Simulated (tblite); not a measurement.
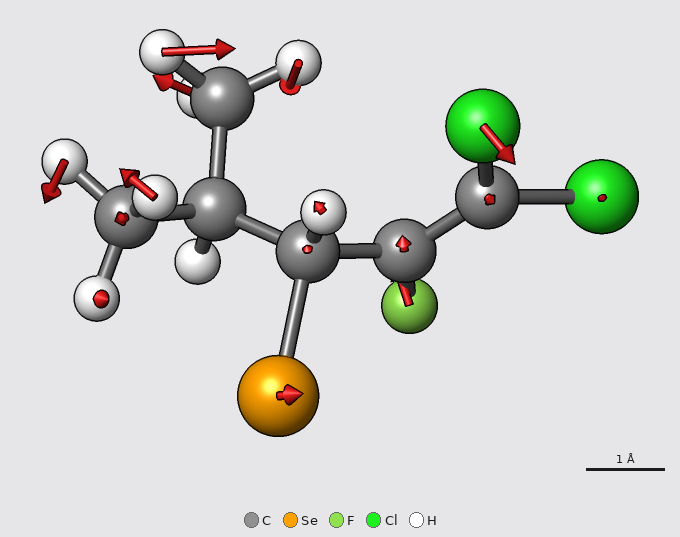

This is a relaxation of C6H8Cl2FSe (charge −1). The starting structure is drawn; red arrows show the displacements, at their true length. The two geometries are superimposed by the best rigid fit.

The picture is a ball-and-stick view, seen at a tilt.

Computed with GFN2-xTB geometry optimisation, gas phase in tblite. 

Atoms of which element are displaced furthest, and by how much?

Hydrogen: up to 0.99 Å, against 0.69 Å for chlorine.

What did the optimiser do to the structure, and how much energy did it gain?

An H atom moves most after the best rigid fit: 0.99 Å. By element the largest moves are H 0.99 Å, Cl 0.69 Å, F 0.61 Å, Se 0.39 Å, C 0.23 Å. Some distances before and after: C–Se 3.032 → 3.336 Å, C–H 1.135 → 1.089 Å, C–Se 1.950 → 1.993 Å, C–C 1.488 → 1.530 Å. Bond angles that change, for instance: C–C–C 118.9° → 126.9°, C–C–Se 106.6° → 113.0°, C–C–C 115.2° → 109.8°. Among other motions, groups turn about C–C by about 60°, C–C by about 25°, C–C by about 25°. After 119 geometry steps the energy has fallen by 0.778 eV.

The GFN2-xTB geometry optimisation behind this (18 atoms in its input) took 3.3 s (wall time) on one thread of Intel Xeon at 2.7 GHz, with a peak memory of 0.18 GiB. The host was shared, so the time is rough.
